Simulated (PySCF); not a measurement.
# C₅H₈O₃S: runs on many settings, part 2 of 2

PySCF 2.14.0. Atoms count from 0. The steps go on from the part before.

## (5) Shielding tensors: wB97X-D/pcSseg-1

What the job is given:

```
{"job": {"kind": "nmr", "xc": "wB97X-D", "basis": "pcSseg-1", "pop": true, "scf": {"conv": 1e-06, "aux": "def2-qzvpp-jkfit"}}, "charge": 0, "multiplicity": 1}
C      2.347395     1.005145    -0.502426
O      1.419204     0.127058    -1.107549
C      0.539411    -0.442579    -0.220356
C     -0.513509    -1.238782    -0.887257
C     -1.731554    -1.220440    -0.354069
C     -1.933837    -0.421394     0.870551
S     -0.545553     0.793360     0.708682
O     -0.936791     1.891748    -0.125199
O      0.001755     1.110209     2.002443
H      2.946987     0.482089     0.251062
H      2.990187     1.362288    -1.303794
H      1.834276     1.847582    -0.030656
H      1.040333    -0.964003     0.610345
H     -0.275816    -1.717259    -1.822234
H     -2.570633    -1.714132    -0.818101
H     -2.903463     0.062812     0.924887
H     -1.715389    -0.951671     1.793761
```

Level: GIAO wB97X-D/pcSseg-1 NMR shielding, non-relativistic, gas phase.

What it wrote:

```text
final grid: 144392 points
cycle   1  E = -818.5610285395  dE =  2.526e+00  |g| = 1.315e+00  |ddm| = 3.958e+00
cycle   2  E = -818.2055685281  dE =  3.555e-01  |g| = 1.982e+00  |ddm| = 2.498e+00
cycle   3  E = -818.8877522358  dE = -6.822e-01  |g| = 9.560e-02  |ddm| = 1.517e+00
cycle   4  E = -818.8892232800  dE = -1.471e-03  |g| = 5.859e-02  |ddm| = 1.331e-01
cycle   5  E = -818.8898744739  dE = -6.512e-04  |g| = 1.472e-02  |ddm| = 4.936e-02
cycle   6  E = -818.8899119055  dE = -3.743e-05  |g| = 4.984e-03  |ddm| = 1.691e-02
cycle   7  E = -818.8899172217  dE = -5.316e-06  |g| = 1.648e-03  |ddm| = 5.979e-03
cycle   8  E = -818.8899177745  dE = -5.528e-07  |g| = 7.022e-04  |ddm| = 2.208e-03
converged SCF energy = -818.8899177745

GIAO shielding tensors (ppm)
atom      isotropic    diamagn.    paramagn.     s11        s22        s33       span
  0 C      125.388     246.505    -121.117     97.711     98.539    179.914     82.203
  1 O      293.749     396.653    -102.903    265.070    292.197    323.982     58.913
  2 C       85.700     254.417    -168.717     66.635     86.121    104.343     37.707
  3 C       47.324     254.913    -207.589    -64.238     63.738    142.472    206.710
  4 C       52.951     257.422    -204.471    -65.279     60.885    163.247    228.526
  5 C      124.321     258.057    -133.736    102.207    102.588    168.168     65.961
  6 S      120.315    1052.807    -932.492     41.816    112.770    206.359    164.543
  7 O      134.253     400.729    -266.476     77.281    137.929    187.549    110.268
  8 O       83.031     401.015    -317.985     37.995     86.473    124.625     86.630
  9 H       28.154      29.580      -1.425     25.000     25.814     33.649      8.649
 10 H       27.823      28.246      -0.423     23.922     25.360     34.187     10.265
 11 H       27.552      30.385      -2.833     22.470     28.140     32.047      9.577
 12 H       27.024      33.361      -6.337     24.466     27.470     29.135      4.669
 13 H       25.516      31.093      -5.577     23.553     25.749     27.244      3.692
 14 H       25.486      30.140      -4.654     23.600     25.316     27.542      3.942
 15 H       28.246      29.607      -1.362     25.537     26.882     32.318      6.781
 16 H       28.370      31.144      -2.774     25.447     26.912     32.750      7.303
```

Run time: 91 s. Hardware: 1 thread, shared host.

In short: δ C3 139.7, C4 134.1, C2 101.4, C5 62.8, H14 6.35, H13 6.32 ppm.

## (6) Shielding tensors: wB97X/pcSseg-1

The job, as its differences from that of step 5:

```diff
@@ -1,2 +1,2 @@
-{"job": {"kind": "nmr", "xc": "wB97X-D", "basis": "pcSseg-1", "pop": true, "scf": {"conv": 1e-06, "aux": "def2-qzvpp-jkfit"}}, "charge": 0, "multiplicity": 1}
+{"job": {"kind": "nmr", "xc": "wB97X", "basis": "pcSseg-1", "pop": false}, "charge": 0, "multiplicity": 1}
 C      2.347395     1.005145    -0.502426
```

Method: GIAO wB97X/pcSseg-1 NMR shielding, non-relativistic, gas phase.

What it wrote:

```text
coarse grid: 15272 points
cycle   1  E = -818.4954210340  dE =  2.657e+00  |g| = 1.320e+00  |ddm| = 3.952e+00
cycle   2  E = -818.2520915839  dE =  2.433e-01  |g| = 1.832e+00  |ddm| = 2.368e+00
cycle   3  E = -818.8294415207  dE = -5.773e-01  |g| = 8.274e-02  |ddm| = 1.370e+00
cycle   4  E = -818.8306939105  dE = -1.252e-03  |g| = 4.967e-02  |ddm| = 1.242e-01
cycle   5  E = -818.8311532954  dE = -4.594e-04  |g| = 1.398e-02  |ddm| = 4.418e-02
cycle   6  E = -818.8311899977  dE = -3.670e-05  |g| = 4.293e-03  |ddm| = 1.752e-02
cycle   7  E = -818.8311944098  dE = -4.412e-06  |g| = 1.430e-03  |ddm| = 5.817e-03
final grid: 144392 points
cycle   8  E = -818.9267060787  dE = -1.417e-04  |g| = 4.436e-03  |ddm| = 3.969e-02
cycle   9  E = -818.9267088991  dE = -2.820e-06  |g| = 3.257e-03  |ddm| = 7.654e-03
cycle  10  E = -818.9267106316  dE = -1.732e-06  |g| = 1.229e-03  |ddm| = 2.834e-03
cycle  11  E = -818.9267109020  dE = -2.705e-07  |g| = 4.048e-04  |ddm| = 1.306e-03
cycle  12  E = -818.9267109384  dE = -3.634e-08  |g| = 8.636e-05  |ddm| = 4.351e-04
cycle  13  E = -818.9267109409  dE = -2.489e-09  |g| = 4.028e-05  |ddm| = 1.579e-04
cycle  14  E = -818.9267109414  dE = -4.884e-10  |g| = 1.335e-05  |ddm| = 6.955e-05
converged SCF energy = -818.9267109414

GIAO shielding tensors (ppm)
atom      isotropic    diamagn.    paramagn.     s11        s22        s33       span
  0 C      128.384     246.298    -117.914    100.801    101.498    182.853     82.051
  1 O      299.939     396.725     -96.787    273.145    297.606    329.065     55.921
  2 C       89.780     254.464    -164.684     71.110     89.867    108.363     37.253
  3 C       49.872     255.330    -205.458    -63.475     67.619    145.473    208.948
  4 C       55.519     257.658    -202.139    -64.450     64.784    166.223    230.672
  5 C      128.181     258.385    -130.203    106.131    106.914    171.498     65.367
  6 S      128.500    1052.956    -924.457     49.144    121.222    215.134    165.990
  7 O      142.301     400.900    -258.599     86.374    144.244    196.285    109.911
  8 O       91.828     401.167    -309.339     47.295     93.220    134.969     87.674
  9 H       28.137      29.639      -1.502     24.966     25.752     33.693      8.726
 10 H       27.780      28.265      -0.486     23.818     25.306     34.216     10.398
 11 H       27.539      30.476      -2.938     22.399     28.166     32.052      9.654
 12 H       27.093      33.549      -6.456     24.481     27.529     29.269      4.789
 13 H       25.505      31.066      -5.562     23.500     25.769     27.245      3.745
 14 H       25.470      30.098      -4.628     23.540     25.226     27.644      4.104
 15 H       28.288      29.683      -1.396     25.518     26.848     32.498      6.980
 16 H       28.427      31.316      -2.889     25.460     26.924     32.896      7.436
```

Wall time 1.9 min (1 thread, shared host).

This run: δ C3 139.7, C4 134.1, C2 99.8, C5 61.4, H14 6.34, H13 6.31 ppm.

## (7) Comparing the runs: NMR shifts

Shifts (ppm) of some atoms, chosen among heavy atoms and hydrogens apart, with basis size and wall time:

| run | C4 | C3 | C2 | H13 | H14 | O8 | O1 | functions | time |
| --- | --- | --- | --- | --- | --- | --- | --- | --- | --- |
| HF/MINI | 127.0 | 126.8 | 86.7 | 7.65 | 7.56 | 233.8 | -15.9 | 57 | 8 s |
| wB97X-D/pcSseg-1 | 134.1 | 139.7 | 101.4 | 6.32 | 6.35 | 251.7 | 40.9 | 200 | 91 s |
| wB97X/pcSseg-1 | 134.1 | 139.7 | 99.8 | 6.31 | 6.34 | 245.6 | 37.5 | 200 | 1.9 min |

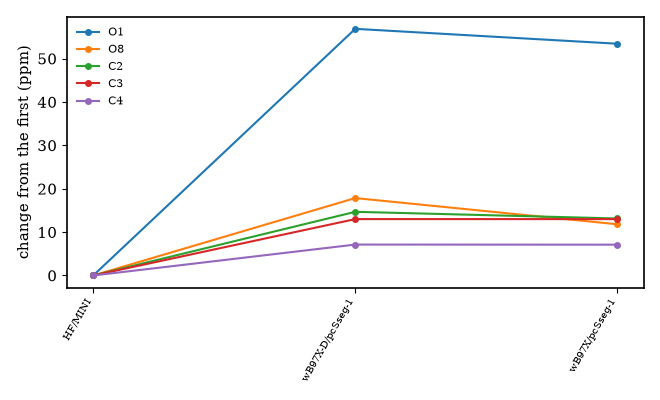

How five of the tabulated atoms move from run to run.

## (8) Outcome

This closing draws on all 2 parts.

| quantity | value |
| --- | --- |
| ¹³C shifts against TMS (HF/MINI) | 127.0, 126.8, 86.7, 64.9, 56.9 ppm |
| ¹H shifts against TMS (HF/MINI, means over atoms taken as alike) | 7.65, 7.56, 3.79, 3.67, 3.16, 3.06 ppm |
| ¹⁷O shifts against H2O (HF/MINI) | 233.8, 195.4, -15.9 ppm |
| shieldings of S (HF/MINI) | S6 551.9 ppm |
| lowest singlet (PBE0/def2-SVPD) | 5.86 eV (212 nm), f = 0.037 |
| lowest triplet | 4.25 eV |
| largest coupling of the table (PBE/pcSseg-0) | ¹J(C,H) C3–H13, 186.9 Hz |
| range of the shift of O1 | -15.9 to 40.9 ppm |
| property runs in this session | 5, of which 0 failed and 1 gave unsound results |

What this shows: Single values in the summary come from the first run of each kind that ended normally (HF/MINI; PBE0/def2-SVPD; PBE/pcSseg-0), which need not be the best level. A minimal basis gives no usable values, so read them as a test of settings alone. At HF/MINI: The largest span, 541 ppm, is at O7, where the paramagnetic term is -181 ppm. The first singlet state (HOMO→LUMO 0.96) lies at 5.86 eV and is weak. The lowest triplet lies 1.61 eV below the lowest singlet (triplets in Tamm-Dancoff, singlets in full TDDFT). Of the pairs tabulated at PBE/pcSseg-0, C3–H13 couples most strongly (186.9 Hz; Fermi contact 185.3 Hz). Couplings across rotatable bonds belong to this one conformer; where others are populated, the observed values are averages. Among the atoms with a shift in every run: In ppm, O1 moves most: its shift spreads over 56.9 ppm, from -15.9 (HF/MINI) to 40.9 (wB97X-D/pcSseg-1). A minimal basis is unusable for shieldings, so that end is no result. Couplings from bases without tight functions are rough.
